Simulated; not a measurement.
## Frequency calculation, with input and output: SnCl$_{2}$

The run: frequency calculation of SnCl$_{2}$. Method and program: B3LYP/def2-SV(P), RKS, core potentials def2-SV(P).

The geometry was optimised with B3LYP/def2-SV(P). Figures and captions count atoms from 1; the log counts them from 0 in places.

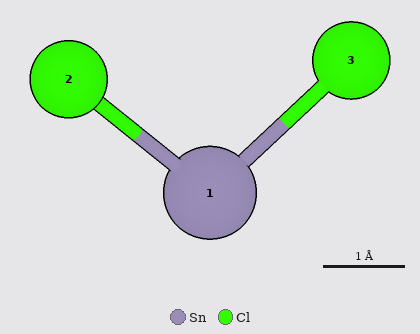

*The structure as given in the input (ball-and-stick view, seen at a tilt; atoms are numbered from 1 in the order of the input). Sticks mark near contacts.*

Bond lengths as drawn: Cl–Sn 2.41 Å.

### Input
```yaml
crystal:
  periodic: [false, false, false]
  atoms:
    - {symbol: Sn, position_ang: [0.045115, -0.090733, -1.049994]}
    - {symbol: Cl, position_ang: [1.863834, -0.029619, 0.528267]}
    - {symbol: Cl, position_ang: [-1.828514, 0.048058, 0.457854]}
basis:
  gaussian:
    orbitals: def2-SVP.json
hamiltonian:
  xc: {name: B3LYP}
phonons:
  temperatures:
    t_min: 200
    t_max: 1000
    t_step: 200
```

Command:
```bash
dft run molecule.yaml --threads 1 --pin off --max-ram 2610MiB --events-out events.jsonl --progress --plain --runs-dir runs
```

### Log
```
Functional definition: B3LYP
  name "B3LYP"
  parameter a0 = 0.2
  parameter ax = 0.72
  parameter ac = 0.81
  exchange = (1 - a0 - ax)*slater_x + ax*b88_x + a0*exact_x
  correlation = (1 - ac)*vwn_rpa_c + ac*lyp_c
713 factors; integrals over basis functions are off by at most 3.3e-4 eV
mean field evaluation 1: about -30872.9810 eV, gradient 2.2e1 eV
mean field evaluation 2: about -30868.8275 eV, gradient 4.3e1 eV
mean field evaluation 4: about -30874.5532 eV, gradient 7.7e-1 eV
mean field evaluation 8: about -30874.5553 eV, gradient 6.9e-3 eV
mean field -30874.55527224 eV, -1134.6189787295 hartree, gradient 2.6e-5 eV, S^2 0.000000; 0 other end points of the search recorded, 0 dependent functions left out
the calculation of the forces begins
reference -30874.55546999 eV, -1134.6189859969 hartree; 28, 28 occupied and 34, 34 virtual orbitals, 713 factors
these checks for a lower state are left out or cut short: stability, starts, cluster_reference, orbital_swaps, neighbouring_geometries, increment
713 factors; integrals over basis functions are off by at most 3.3e-4 eV
mean field evaluation 16: about -30874.5544 eV, gradient 1.5e-1 eV
mean field -30874.55523260 eV, -1134.6189772727 hartree, gradient 1.0e-6 eV, S^2 0.000000; 0 other end points of the search recorded, 0 dependent functions left out
the calculation of the forces begins
reference -30874.55543031 eV, -1134.6189845388 hartree; 28, 28 occupied and 34, 34 virtual orbitals, 713 factors
these checks for a lower state are left out or cut short: stability, starts, cluster_reference, orbital_swaps, neighbouring_geometries, increment
713 factors; integrals over basis functions are off by at most 3.3e-4 eV
mean field -30874.55523458 eV, -1134.6189773457 hartree, gradient 9.8e-7 eV, S^2 0.000000; 0 other end points of the search recorded, 0 dependent functions left out
the calculation of the forces begins
reference -30874.55543238 eV, -1134.6189846145 hartree; 28, 28 occupied and 34, 34 virtual orbitals, 713 factors
these checks for a lower state are left out or cut short: stability, starts, cluster_reference, orbital_swaps, neighbouring_geometries, increment
713 factors; integrals over basis functions are off by at most 3.3e-4 eV
mean field evaluation 32: about -30874.5552 eV, gradient 3.8e-5 eV
mean field -30874.55524852 eV, -1134.6189778579 hartree, gradient 7.6e-7 eV, S^2 0.000000; 0 other end points of the search recorded, 0 dependent functions left out
the calculation of the forces begins
reference -30874.55544628 eV, -1134.6189851254 hartree; 28, 28 occupied and 34, 34 virtual orbitals, 713 factors
these checks for a lower state are left out or cut short: stability, starts, cluster_reference, orbital_swaps, neighbouring_geometries, increment
713 factors; integrals over basis functions are off by at most 3.3e-4 eV
mean field -30874.55525465 eV, -1134.6189780830 hartree, gradient 7.2e-7 eV, S^2 0.000000; 0 other end points of the search recorded, 0 dependent functions left out
the calculation of the forces begins
reference -30874.55545240 eV, -1134.6189853505 hartree; 28, 28 occupied and 34, 34 virtual orbitals, 713 factors
these checks for a lower state are left out or cut short: stability, starts, cluster_reference, orbital_swaps, neighbouring_geometries, increment
713 factors; integrals over basis functions are off by at most 3.3e-4 eV
mean field -30874.55525700 eV, -1134.6189781696 hartree, gradient 3.0e-6 eV, S^2 0.000000; 0 other end points of the search recorded, 0 dependent functions left out
the calculation of the forces begins
reference -30874.55545478 eV, -1134.6189854378 hartree; 28, 28 occupied and 34, 34 virtual orbitals, 713 factors
these checks for a lower state are left out or cut short: stability, starts, cluster_reference, orbital_swaps, neighbouring_geometries, increment
713 factors; integrals over basis functions are off by at most 3.3e-4 eV
mean field -30874.55525242 eV, -1134.6189780011 hartree, gradient 2.6e-6 eV, S^2 0.000000; 0 other end points of the search recorded, 0 dependent functions left out
the calculation of the forces begins
reference -30874.55545015 eV, -1134.6189852678 hartree; 28, 28 occupied and 34, 34 virtual orbitals, 713 factors
these checks for a lower state are left out or cut short: stability, starts, cluster_reference, orbital_swaps, neighbouring_geometries, increment
713 factors; integrals over basis functions are off by at most 3.3e-4 eV
mean field evaluation 64: about -30874.5553 eV, gradient 2.2e-6 eV
mean field -30874.55526184 eV, -1134.6189783473 hartree, gradient 2.2e-6 eV, S^2 0.000000; 0 other end points of the search recorded, 0 dependent functions left out
the calculation of the forces begins
reference -30874.55545962 eV, -1134.6189856156 hartree; 28, 28 occupied and 34, 34 virtual orbitals, 713 factors
these checks for a lower state are left out or cut short: stability, starts, cluster_reference, orbital_swaps, neighbouring_geometries, increment
713 factors; integrals over basis functions are off by at most 3.3e-4 eV
mean field -30874.55526068 eV, -1134.6189783048 hartree, gradient 1.9e-6 eV, S^2 0.000000; 0 other end points of the search recorded, 0 dependent functions left out
the calculation of the forces begins
reference -30874.55545841 eV, -1134.6189855714 hartree; 28, 28 occupied and 34, 34 virtual orbitals, 713 factors
these checks for a lower state are left out or cut short: stability, starts, cluster_reference, orbital_swaps, neighbouring_geometries, increment
713 factors; integrals over basis functions are off by at most 3.3e-4 eV
mean field -30874.55525464 eV, -1134.6189780830 hartree, gradient 3.0e-6 eV, S^2 0.000000; 0 other end points of the search recorded, 0 dependent functions left out
the calculation of the forces begins
reference -30874.55545242 eV, -1134.6189853511 hartree; 28, 28 occupied and 34, 34 virtual orbitals, 713 factors
these checks for a lower state are left out or cut short: stability, starts, cluster_reference, orbital_swaps, neighbouring_geometries, increment
713 factors; integrals over basis functions are off by at most 3.3e-4 eV
mean field -30874.55525726 eV, -1134.6189781791 hartree, gradient 2.6e-6 eV, S^2 0.000000; 0 other end points of the search recorded, 0 dependent functions left out
the calculation of the forces begins
reference -30874.55545500 eV, -1134.6189854459 hartree; 28, 28 occupied and 34, 34 virtual orbitals, 713 factors
these checks for a lower state are left out or cut short: stability, starts, cluster_reference, orbital_swaps, neighbouring_geometries, increment
713 factors; integrals over basis functions are off by at most 3.3e-4 eV
mean field -30874.55526313 eV, -1134.6189783950 hartree, gradient 2.0e-6 eV, S^2 0.000000; 0 other end points of the search recorded, 0 dependent functions left out
the calculation of the forces begins
reference -30874.55546087 eV, -1134.6189856615 hartree; 28, 28 occupied and 34, 34 virtual orbitals, 713 factors
these checks for a lower state are left out or cut short: stability, starts, cluster_reference, orbital_swaps, neighbouring_geometries, increment
713 factors; integrals over basis functions are off by at most 3.3e-4 eV
mean field evaluation 96: about -30874.5553 eV, gradient 3.1e-5 eV
mean field -30874.55525817 eV, -1134.6189782124 hartree, gradient 2.2e-6 eV, S^2 0.000000; 0 other end points of the search recorded, 0 dependent functions left out
the calculation of the forces begins
reference -30874.55545595 eV, -1134.6189854807 hartree; 28, 28 occupied and 34, 34 virtual orbitals, 713 factors
Total energy: -30874.55546999 eV, -1134.6189859969 hartree
Atom 0 at     0.045115    -0.090733    -1.049994 Å, force    -0.001733     0.000014    -0.000378 eV/Å
Atom 1 at     1.863834    -0.029619     0.528267 Å, force     0.000324     0.000051     0.000906 eV/Å
Atom 2 at    -1.828514     0.048058     0.457854 Å, force     0.001409    -0.000065    -0.000528 eV/Å
Dipole moment:     0.012166    -0.043687    -0.674385 e Å
Vibrations: 114.34 341.36 350.38 cm⁻¹, zero-point energy 0.049971 eV
```

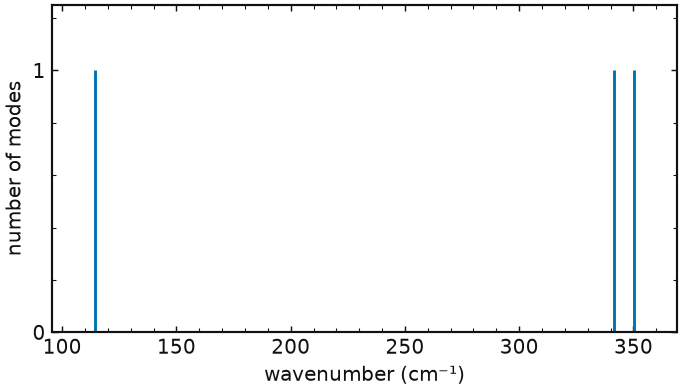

*Harmonic vibrational wavenumbers from the force constants; neighbouring modes closer than 3 cm⁻¹ are counted in one stick.*

3 modes from 114 to 350 cm⁻¹, none imaginary.

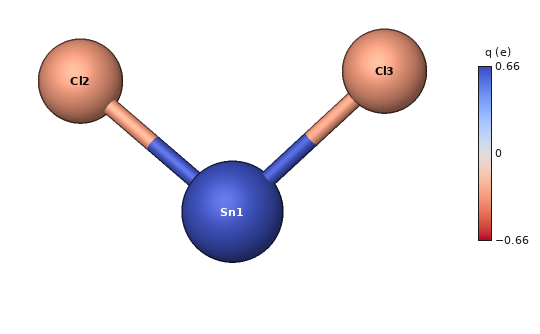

*Mulliken charges, as the colour of each atom (ball-and-stick view, seen at a tilt; atoms are numbered from 1 in the order of the input).*

By element: Sn +0.63 and Cl −0.32 e.

### Summary

```csv
quantity,value
outcome,converged
total energy,−1134.618986 hartree
basis functions,62
largest force,0.002 eV/Å
zero-point energy,0.001836 hartree
dipole moment,3.25 D
"wavenumbers, lowest and highest",114 and 350 cm⁻¹
hardware,"1 thread of Intel Xeon (Granite Rapids), 192 GiB of memory available, shared host"
wall time,13 s
peak memory,0.15 GiB
```
